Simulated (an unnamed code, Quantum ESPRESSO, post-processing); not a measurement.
# Thickness dependence of 1T-CaF2, part 5 of 7

What does each added layer of 1T-CaF2 bring in screening, and what does it do to the gap?

Quantum ESPRESSO 7.5; plane-wave DFT, LDA, GBRV ultrasoft pseudopotentials; geometry by the unnamed code with PAW datasets.

So far. Step 6 (Electrostatic potential, 1 layer): The slope in the vacuum is 0.100 eV/Å for an applied 0.10 V/Å, as it should be. Step 13 (Potential by pp.x, 2 layers): The slope in the vacuum is 0.100 eV/Å for an applied 0.10 V/Å, as it should be.

### 14. Bands along a path, 2 layers: no field

n2.f0.bands.in

```
&control
  prefix = 'n2.f0.bands'
  outdir = './out'
  pseudo_dir = './pseudo'
  calculation = 'bands'
  tefield = .true.
  dipfield = .true.
/
&system
  ibrav = 0
  nat = 6
  ntyp = 2
  ecutwfc = 40
  ecutrho = 200
  occupations = 'smearing'
  smearing = 'fd'
  degauss = 0.004
  edir = 3
  emaxpos = 0.97
  eopreg = 0.04
  eamp = 0.0
  nbnd = 28
/
&electrons
  conv_thr = 1e-07
  mixing_beta = 0.4
  electron_maxstep = 120
  mixing_mode = 'local-TF'
/
ATOMIC_SPECIES
  F   18.9984  f_lda_v1.4.uspp.F.UPF
  Ca  40.0780  ca_lda_v1.uspp.F.UPF
CELL_PARAMETERS angstrom
  3.58779672837515 -0.00000000000000 -0.00000000000000
  -1.79389836418757 3.10712311038757 -0.00000000000000
  -0.00000000000000 -0.00000000000000 23.97589045900000
ATOMIC_POSITIONS crystal
  F   0.666666666667 0.333333333333 0.368852350869
  Ca  -0.000000000000 -0.000000000000 0.409121442850
  F   0.333333333333 0.666666666667 0.449297052074
  F   0.666666666667 0.333333333333 0.550702977985
  Ca  0.000000000000 0.000000000000 0.590878532500
  F   0.333333333333 0.666666666667 0.631147643720
K_POINTS crystal_b
4
  0.0000000000 0.0000000000 0.0000000000 12
  0.5000000000 0.0000000000 0.0000000000 12
  0.3333333333 0.3333333333 0.0000000000 12
  0.0000000000 0.0000000000 0.0000000000 1
```

Started as:

```console
$ cp -r out/n2.f0.save out/n2.f0.bands.save
$ cp out/n2.f0.xml out/n2.f0.bands.xml
$ OMP_NUM_THREADS=1 mpirun -n 4 pw.x -nk 4 -in n2.f0.bands.in > n2.f0.bands.out
```

What it wrote:

```text
[banner, memory and clock lines left out]
Program PWSCF v.7.5 starts

          URL

     Presently no symmetry can be used with electric field

     Atomic positions and unit cell read from directory:
     ./out/n2.f0.bands.save/

     G-vector sticks info

     bravais-lattice index     =            0
     lattice parameter (alat)  =       6.7800  a.u.
     unit-cell volume          =    1803.6723 (a.u.)^3
     number of atoms/cell      =            6
     number of atomic types    =            2
     number of electrons       =        48.00
     number of Kohn-Sham states=           28
     kinetic-energy cutoff     =      40.0000  Ry
     charge density cutoff     =     200.0000  Ry
     Exchange-correlation= SLA  PZ   NOGX NOGC
                           (   1   1   0   0   0   0   0)

     celldm(1)=   6.779953  celldm(2)=   0.000000  celldm(3)=   0.000000
     celldm(4)=   0.000000  celldm(5)=   0.000000  celldm(6)=   0.000000

     crystal axes: (cart. coord. in units of alat)
               a(1) = (   1.000000  -0.000000  -0.000000 )
               a(2) = (  -0.500000   0.866025  -0.000000 )
               a(3) = (  -0.000000  -0.000000   6.682622 )

     reciprocal axes: (cart. coord. in units 2 pi/alat)
               b(1) = (  1.000000  0.577350  0.000000 )
               b(2) = (  0.000000  1.154701  0.000000 )
               b(3) = (  0.000000  0.000000  0.149642 )

     PseudoPot. # 1 for F  read from file:
     ./pseudo/f_lda_v1.4.uspp.F.UPF
     Pseudo is Ultrasoft, Zval =  7.0
     Generated by new atomic code, or converted to UPF format
     Using radial grid of  799 points,  4 beta functions with:
                l(1) =   0
                l(2) =   0
                l(3) =   1
                l(4) =   1
     Q(r) pseudized with  8 coefficients,  rinner =    0.950   0.950   0.950

     PseudoPot. # 2 for Ca read from file:
     ./pseudo/ca_lda_v1.uspp.F.UPF
     Pseudo is Ultrasoft + core correction, Zval = 10.0
     Generated by new atomic code, or converted to UPF format
     Using radial grid of  845 points,  6 beta functions with:
                l(1) =   0
                l(2) =   0
                l(3) =   1
                l(4) =   1
                l(5) =   2
                l(6) =   2
     Q(r) pseudized with  8 coefficients,  rinner =    1.500   1.500   1.500
                                                       1.500   1.500

     atomic species   valence    mass     pseudopotential
     F                 7.00    18.99840     F ( 1.00)
     Ca               10.00    40.07800     Ca( 1.00)

     No symmetry found

   Cartesian axes

     site n.     atom                  positions (alat units)
         1        F      tau(   1) = (   0.5000000   0.2886751   2.4649009  )
         2        Ca     tau(   2) = (   0.0000000   0.0000000   2.7340041  )
         3        F      tau(   3) = (  -0.0000000   0.5773503   3.0024825  )
         4        F      tau(   4) = (   0.5000000   0.2886751   3.6801400  )
         5        Ca     tau(   5) = (   0.0000000   0.0000000   3.9486181  )
         6        F      tau(   6) = (  -0.0000000   0.5773503   4.2177213  )

     number of k points=    37  Fermi-Dirac smearing, width (Ry)=  0.0040
                       cart. coord. in units 2pi/alat
        k(    1) = (   0.0000000   0.0000000   0.0000000), wk =   0.0540541
        k(    2) = (   0.0416667   0.0240563   0.0000000), wk =   0.0540541
        k(    3) = (   0.0833333   0.0481125   0.0000000), wk =   0.0540541
        k(    4) = (   0.1250000   0.0721688   0.0000000), wk =   0.0540541
        k(    5) = (   0.1666667   0.0962250   0.0000000), wk =   0.0540541
        k(    6) = (   0.2083333   0.1202813   0.0000000), wk =   0.0540541
        k(    7) = (   0.2500000   0.1443376   0.0000000), wk =   0.0540541
        k(    8) = (   0.2916667   0.1683938   0.0000000), wk =   0.0540541
        k(    9) = (   0.3333333   0.1924501   0.0000000), wk =   0.0540541
        k(   10) = (   0.3750000   0.2165064   0.0000000), wk =   0.0540541
        k(   11) = (   0.4166667   0.2405626   0.0000000), wk =   0.0540541
        k(   12) = (   0.4583333   0.2646189   0.0000000), wk =   0.0540541
        k(   13) = (   0.5000000   0.2886751   0.0000000), wk =   0.0540541
        k(   14) = (   0.4861111   0.3127314   0.0000000), wk =   0.0540541
        k(   15) = (   0.4722222   0.3367877   0.0000000), wk =   0.0540541
        k(   16) = (   0.4583333   0.3608439   0.0000000), wk =   0.0540541
        k(   17) = (   0.4444444   0.3849002   0.0000000), wk =   0.0540541
        k(   18) = (   0.4305556   0.4089564   0.0000000), wk =   0.0540541
        k(   19) = (   0.4166667   0.4330127   0.0000000), wk =   0.0540541
        k(   20) = (   0.4027778   0.4570690   0.0000000), wk =   0.0540541
        k(   21) = (   0.3888889   0.4811252   0.0000000), wk =   0.0540541
        k(   22) = (   0.3750000   0.5051815   0.0000000), wk =   0.0540541
        k(   23) = (   0.3611111   0.5292377   0.0000000), wk =   0.0540541
        k(   24) = (   0.3472222   0.5532940   0.0000000), wk =   0.0540541
        k(   25) = (   0.3333333   0.5773503   0.0000000), wk =   0.0540541
        k(   26) = (   0.3055556   0.5292377   0.0000000), wk =   0.0540541
        k(   27) = (   0.2777778   0.4811252   0.0000000), wk =   0.0540541
        k(   28) = (   0.2500000   0.4330127   0.0000000), wk =   0.0540541
        k(   29) = (   0.2222222   0.3849002   0.0000000), wk =   0.0540541
        k(   30) = (   0.1944444   0.3367877   0.0000000), wk =   0.0540541
        k(   31) = (   0.1666667   0.2886751   0.0000000), wk =   0.0540541
        k(   32) = (   0.1388889   0.2405626   0.0000000), wk =   0.0540541
        k(   33) = (   0.1111111   0.1924501   0.0000000), wk =   0.0540541
        k(   34) = (   0.0833333   0.1443376   0.0000000), wk =   0.0540541
        k(   35) = (   0.0555556   0.0962250   0.0000000), wk =   0.0540541
        k(   36) = (   0.0277778   0.0481125   0.0000000), wk =   0.0540541
        k(   37) = (   0.0000000   0.0000000   0.0000000), wk =   0.0540541

     Dense  grid:    86171 G-vectors     FFT dimensions: (  32,  32, 216)

     Smooth grid:    61749 G-vectors     FFT dimensions: (  27,  27, 192)

     The potential is recalculated from file :
     ./out/n2.f0.bands.save/charge-density

     negative rho (up, down):  3.146E-04 0.000E+00

     Adding external electric field

     Computed dipole along edir(3) :
        Dipole               -0.0000 Ry au,         -0.0000 Debye
        Dipole field         -0.0000 Ry au,

        Potential amp.        0.0000 Ry
        Total length         43.4956 bohr

     Starting wfcs are   36 randomized atomic wfcs

[...]
-22.2021 -22.2009 -21.3646 -21.3643  -7.3259  -7.2022  -6.6098  -6.4335
    -6.3740  -6.3137  -6.2222  -6.1371  -5.8975  -5.8923  -5.7224  -5.5930
     2.7796   2.9613   3.0607   3.7570

          k = 0.4861 0.3127 0.0000 (  7736 PWs)   bands (ev):

   -40.9197 -40.9192 -25.1119 -25.0940 -24.2923 -24.2772 -22.2883 -22.2767
   -22.1961 -22.1950 -21.3679 -21.3676  -7.3208  -7.1984  -6.6184  -6.4231
    -6.3927  -6.2948  -6.2272  -6.1461  -5.8935  -5.8913  -5.7219  -5.5948
     2.7835   2.9677   3.0621   3.7574

          k = 0.4722 0.3368 0.0000 (  7744 PWs)   bands (ev):

   -40.9194 -40.9189 -25.1039 -25.0862 -24.3099 -24.2956 -22.2875 -22.2759
   -22.1784 -22.1779 -21.3778 -21.3772  -7.3058  -7.1872  -6.6394  -6.4253
    -6.3981  -6.2629  -6.2407  -6.1700  -5.8888  -5.8833  -5.7206  -5.6003
     2.7948   2.9867   3.0667   3.7587

          k = 0.4583 0.3608 0.0000 (  7740 PWs)   bands (ev):

   -40.9189 -40.9184 -25.0906 -25.0733 -24.3381 -24.3251 -22.2862 -22.2746
   -22.1505 -22.1501 -21.3941 -21.3931  -7.2811  -7.1689  -6.6652  -6.4586
    -6.3709  -6.2563  -6.2442  -6.1917  -5.8855  -5.8698  -5.7192  -5.6095
     2.8117   3.0176   3.0759   3.7606

          k = 0.4444 0.3849 0.0000 (  7714 PWs)   bands (ev):

   -40.9183 -40.9178 -25.0722 -25.0554 -24.3753 -24.3639 -22.2844 -22.2728
   -22.1143 -22.1129 -21.4164 -21.4149  -7.2474  -7.1442  -6.6916  -6.4900
    -6.3623  -6.2768  -6.2556  -6.1720  -5.8825  -5.8554  -5.7182  -5.6223
     2.8315   3.0597   3.0916   3.7629

          k = 0.4306 0.4090 0.0000 (  7748 PWs)   bands (ev):

   -40.9175 -40.9170 -25.0490 -25.0329 -24.4196 -24.4102 -22.2823 -22.2708
   -22.0712 -22.0687 -21.4442 -21.4420  -7.2056  -7.1143  -6.7164  -6.5185
    -6.3850  -6.3316  -6.2266  -6.1384  -5.8806  -5.8417  -5.7185  -5.6388
     2.8508   3.1118   3.1166   3.7652

          k = 0.4167 0.4330 0.0000 (  7718 PWs)   bands (ev):

   -40.9167 -40.9162 -25.0213 -25.0059 -24.4691 -24.4618 -22.2799 -22.2684
   -22.0231 -22.0195 -21.4769 -21.4740  -7.1565  -7.0803  -6.7387  -6.5435
    -6.4234  -6.3935  -6.1837  -6.1038  -5.8804  -5.8296  -5.7205  -5.6587
     2.8666   3.1527   3.1726   3.7673

          k = 0.4028 0.4571 0.0000 (  7703 PWs)   bands (ev):

   -40.9159 -40.9153 -24.9893 -24.9749 -24.5218 -24.5168 -22.2775 -22.2660
   -21.9719 -21.9673 -21.5136 -21.5100  -7.1014  -7.0441  -6.7580  -6.5647
    -6.4668  -6.4590  -6.1366  -6.0698  -5.8821  -5.8197  -5.7247  -5.6817
     2.8778   3.2000   3.2407   3.7689

          k = 0.3889 0.4811 0.0000 (  7699 PWs)   bands (ev):

   -40.9150 -40.9145 -24.9536 -24.9404 -24.5759 -24.5732 -22.2751 -22.2636
   -21.9194 -21.9139 -21.5537 -21.5493  -7.0418  -7.0079  -6.7743  -6.5829
    -6.5252  -6.5101  -6.0891  -6.0369  -5.8863  -5.8127  -5.7311  -5.7068
     2.8847   3.2570   3.3145   3.7699

          k = 0.3750 0.5052 0.0000 (  7709 PWs)   bands (ev):

   -40.9143 -40.9138 -24.9148 -24.9029 -24.6297 -24.6293 -22.2729 -22.2615
   -21.8672 -21.8611 -21.5960 -21.5909  -6.9793  -6.9744  -6.7877  -6.6075
    -6.5807  -6.5490  -6.0436  -6.0053  -5.8928  -5.8091  -5.7395  -5.7326
     2.8885   3.3213   3.3925   3.7679

          k = 0.3611 0.5292 0.0000 (  7723 PWs)   bands (ev):

   -40.9137 -40.9132 -24.8734 -24.8631 -24.6835 -24.6817 -22.2711 -22.2597
   -21.8166 -21.8101 -21.6394 -21.6337  -6.9473  -6.9159  -6.7982  -6.6644
    -6.5977  -6.5798  -6.0036  -5.9757  -5.9021  -5.8088  -5.7558  -5.7493
     2.8904   3.3903   3.4730   3.6913

          k = 0.3472 0.5533 0.0000 (  7745 PWs)   bands (ev):

   -40.9133 -40.9128 -24.8306 -24.8223 -24.7341 -24.7301 -22.2700 -22.2585
   -21.7690 -21.7624 -21.6829 -21.6767  -6.9300  -6.8543  -6.8062  -6.7241
    -6.6035  -6.5989  -5.9747  -5.9492  -5.9141  -5.8112  -5.7708  -5.7597
     2.8912   3.4617   3.5540   3.6090

          k = 0.3333 0.5774 0.0000 (  7743 PWs)   bands (ev):

   -40.9131 -40.9126 -24.7946 -24.7946 -24.7665 -24.7665 -22.2695 -22.2581
   -21.7255 -21.7255 -21.7186 -21.7185  -6.9244  -6.8114  -6.8114  -6.7639
    -6.6050  -6.6050  -5.9640  -5.9288  -5.9288  -5.8132  -5.7701  -5.7701
     2.8914   3.5332   3.5332   3.6350

          k = 0.3056 0.5292 0.0000 (  7723 PWs)   bands (ev):

   -40.9138 -40.9133 -24.8645 -24.8536 -24.6926 -24.6911 -22.2712 -22.2598
   -21.8020 -21.7954 -21.6532 -21.6477  -6.9376  -6.8883  -6.8164  -6.6778
    -6.5995  -6.5902  -5.9965  -5.9616  -5.9248  -5.7960  -5.7876  -5.7234
     2.8901   3.4054   3.4887   3.6698

          k = 0.2778 0.4811 0.0000 (  7707 PWs)   bands (ev):

   -40.9160 -40.9155 -24.9187 -24.9033 -24.6135 -24.6090 -22.2749 -22.2640
   -21.8621 -21.8559 -21.6056 -21.6019  -6.9558  -6.9515  -6.8230  -6.6094
    -6.5827  -6.5696  -6.0491  -6.0011  -5.9584  -5.8081  -5.7439  -5.6595
     2.8821   3.3034   3.3651   3.7472

          k = 0.2500 0.4330 0.0000 (  7689 PWs)   bands (ev):

   -40.9198 -40.9193 -24.9451 -24.9254 -24.5500 -24.5384 -22.2763 -22.2666
   -21.9019 -21.8964 -21.5857 -21.5842  -6.9894  -6.9435  -6.8398  -6.6000
    -6.5660  -6.5531  -6.0872  -6.0464  -5.9922  -5.8246  -5.6867  -5.6052
     2.8553   3.2250   3.2637   3.7166

          k = 0.2222 0.3849 0.0000 (  7687 PWs)   bands (ev):

   -40.9253 -40.9248 -24.9429 -24.9187 -24.5066 -24.4873 -22.2688 -22.2613
   -21.9225 -21.9176 -21.5952 -21.5943  -6.9885  -6.9080  -6.8705  -6.6183
    -6.5851  -6.5534  -6.1100  -6.0832  -6.0048  -5.8422  -5.6299  -5.5703
     2.7887   3.1684   3.1864   3.6482

          k = 0.1944 0.3368 0.0000 (  7695 PWs)   bands (ev):

   -40.9321 -40.9316 -24.9132 -24.8843 -24.4858 -24.4588 -22.2483 -22.2433
   -21.9267 -21.9222 -21.6335 -21.6304  -6.9575  -6.9116  -6.8516  -6.6572
    -6.6231  -6.5842  -6.1514  -6.0705  -5.9891  -5.8639  -5.5788  -5.5600
     2.6585   3.1250   3.1344   3.5272

          k = 0.1667 0.2887 0.0000 (  7699 PWs)   bands (ev):

   -40.9399 -40.9393 -24.8594 -24.8254 -24.4858 -24.4519 -22.2166 -22.2141
   -21.9165 -21.9121 -21.6953 -21.6907  -6.9537  -6.9090  -6.7963  -6.7047
    -6.6700  -6.6347  -6.1801  -6.0308  -5.9503  -5.8887  -5.5766  -5.5382
     2.4543   3.0515   3.1044   3.3965

          k = 0.1389 0.2406 0.0000 (  7695 PWs)   bands (ev):

   -40.9481 -40.9475 -24.7874 -24.7476 -24.5011 -24.4620 -22.1810 -22.1803
   -21.8924 -21.8881 -21.7751 -21.7697  -6.9878  -6.8718  -6.7833  -6.7357
    -6.7076  -6.6925  -6.1652  -5.9789  -5.9111  -5.8973  -5.6179  -5.5116
     2.1904   2.8724   3.0887   3.3660

          k = 0.1111 0.1925 0.0000 (  7709 PWs)   bands (ev):

   -40.9560 -40.9553 -24.7062 -24.6587 -24.5234 -24.4822 -22.1501 -22.1498
   -21.8650 -21.8599 -21.8560 -21.8519  -7.0076  -6.8802  -6.8218  -6.7638
    -6.7386  -6.7094  -6.0958  -5.9247  -5.9145  -5.8445  -5.6767  -5.5007
     1.9011   2.6342   3.0740   3.4279

          k = 0.0833 0.1443 0.0000 (  7663 PWs)   bands (ev):

   -40.9629 -40.9623 -24.6326 -24.5699 -24.5391 -24.5048 -22.1281 -22.1274
   -21.9546 -21.9505 -21.8137 -21.8098  -7.0109  -6.9081  -6.8700  -6.8170
    -6.7846  -6.6854  -6.0017  -5.8933  -5.8749  -5.7958  -5.7366  -5.5047
     1.6261   2.4075   3.0443   3.5336

          k = 0.0556 0.0962 0.0000 (  7659 PWs)   bands (ev):

   -40.9684 -40.9677 -24.6057 -24.5310 -24.5151 -24.4863 -22.1143 -22.1134
   -22.0322 -22.0296 -21.7745 -21.7707  -6.9994  -6.9309  -6.9107  -6.8613
    -6.8357  -6.6747  -5.9436  -5.8503  -5.8277  -5.7664  -5.7581  -5.5204
     1.4006   2.2261   3.0000   3.5641

          k = 0.0278 0.0481 0.0000 (  7671 PWs)   bands (ev):

   -40.9719 -40.9712 -24.6118 -24.5437 -24.4735 -24.4338 -22.1069 -22.1060
   -22.0855 -22.0842 -21.7471 -21.7433  -6.9788  -6.9435  -6.9377  -6.8907
    -6.8795  -6.6753  -5.9487  -5.8043  -5.7921  -5.7466  -5.7354  -5.5401
     1.2527   2.1096   2.9614   3.5542

          k = 0.0000 0.0000 0.0000 (  7651 PWs)   bands (ev):

   -40.9731 -40.9724 -24.6157 -24.5486 -24.4568 -24.4145 -22.1046 -22.1046
   -22.1037 -22.1037 -21.7374 -21.7336  -6.9646  -6.9471  -6.9471  -6.9011
    -6.9011  -6.6770  -5.9584  -5.7830  -5.7830  -5.7284  -5.7284  -5.5500
     1.2011   2.0694   2.9464   3.5428

     XML data file, pseudopotentials, collected wavefunctions

```

Read from the output:

| Item | Value |
| --- | --- |
| dipole along the normal | 0 e·Å |
| valence top, on the run's zero | -5.501 eV |
| conduction bottom, on the run's zero | 1.201 eV |
| gap by band count | 6.702 eV |

Band numbers count within the set of bands kept for display. The electronic bands at the labelled points (eV, zero at the highest filled level of the SCF mesh; v1 is the highest filled band, c1 the lowest empty one):

| point | v4 | v3 | v2 | v1 | c1 |
| --- | --- | --- | --- | --- | --- |
| Γ | -0.28 | -0.23 | -0.23 | -0.05 | 6.70 |
| M | -0.40 | -0.39 | -0.22 | -0.09 | 8.28 |
| K | -0.43 | -0.31 | -0.27 | -0.27 | 8.39 |
| Γ | -0.28 | -0.23 | -0.23 | -0.05 | 6.70 |

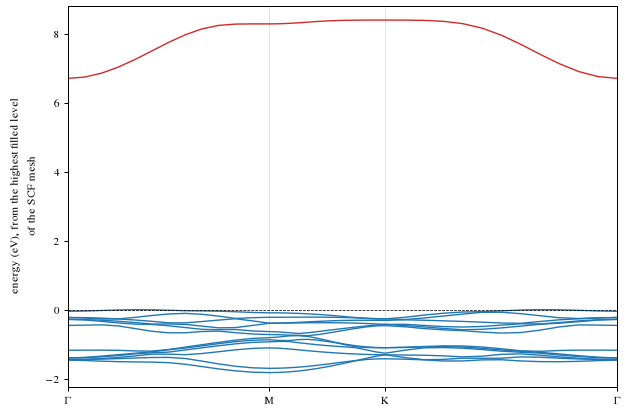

Electronic bands along the path; lines of filled and empty bands in two colours.

Along this path the valence top lies between K and Γ and the conduction bottom at Γ.

### 15. Polarisability from the dipole between 0 and 0.1 V/A, 2 layers

Read from the output:

* polarisability a cell: 3.714 Å³
* sheet polarisability 4πα/A: 4.187 Å

The change of the potential energy, second field less first by z:

| z (Å) | change of the potential energy, second field less first (eV) |
| --- | --- |
| 0.0 | -0.495 |
| 2.5 | -0.739 |
| 5.0 | -0.489 |
| 7.5 | -0.243 |
| 10.0 | -0.107 |
| 12.5 | 0.0374 |
| 15.0 | 0.144 |
| 17.5 | 0.342 |
| 20.0 | 0.592 |
| 22.5 | 0.842 |

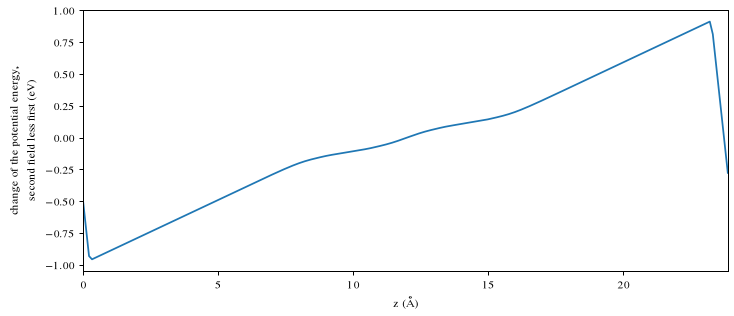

Change of the potential energy, second field less first against z.

[end of part 5 of 7]

[Logs are printed without paths, hosts, clocks, repeated set-up lines and the standing remarks that a program may print on its own settings, such as how far it seeks lower states.]

[Hosts, paths, dates, database ids (printed as entryN), source tags and the programs' standing remarks are cut or masked in the printed files.]

[Maps of the electrostatic potential energy from the unnamed code leave out the sawtooth potential of an applied field or a dipole correction, so their vacuum need not be flat; planar profiles and work functions include it.]
